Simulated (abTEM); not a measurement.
# KMnF₃ seen along [001] in a scanning transmission electron microscope

KMnF₃ in the cubic space group Pm3̄m, a = 4.243 Å. Multislice simulation (abTEM) with 300 keV electrons focused to a probe of 21 mrad half-angle, through 34 Å of crystal along [001], with the atoms at rest. The potential is that of free atoms plus the change by bonding from a density by PBE in GPAW (a 550 eV cutoff and 5 × 5 × 5 k-points).

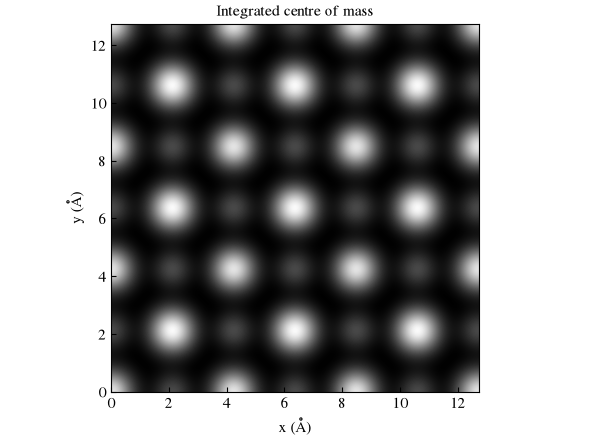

The integrated centre-of-mass signal is built from the deflection of the beam and is bright on the atoms; here the Mn/F column is the brightest and F the faintest of the columns. In the length of one repeat the Mn/F column holds two atoms and the K column one.

The structure is taken as given: this run doesn't tell whether it is the form that the compound takes at room conditions.

Measured cost: 28 s on 1 thread of Intel Xeon Platinum 8488C (Sapphire Rapids), shared host (abTEM, STEM image, KMnF3).
